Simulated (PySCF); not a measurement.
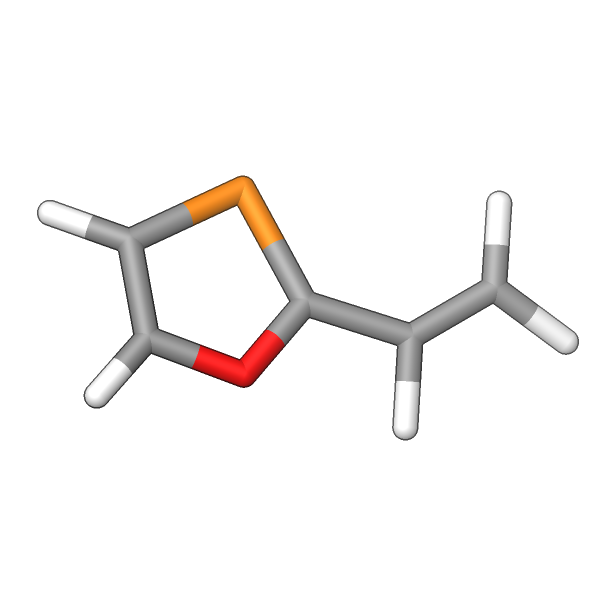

Rendered structure (stick style). Colours: carbon grey, oxygen red, phosphorus orange, hydrogen white.

Geometry: a distorted geometry made from a computed GFN2-xTB structure, not a minimum.

### Which formula does it have?

C₅H₅OP, 12 atoms: 5 carbon, 5 hydrogen, 1 oxygen and 1 phosphorus.

### Does it have rings?

Independent rings (smallest set): 1 of 5 members, 1 of them aromatic.

### Write the SMILES.

C=Cc1occp1

Run time: the PBE0/pcSseg-1 NMR shielding run behind this (12 atoms in its input) took 32 s (wall time) on one thread of Arm Neoverse N1, with a peak memory of 0.71 GiB. The host was shared with other jobs, which can slow a run.
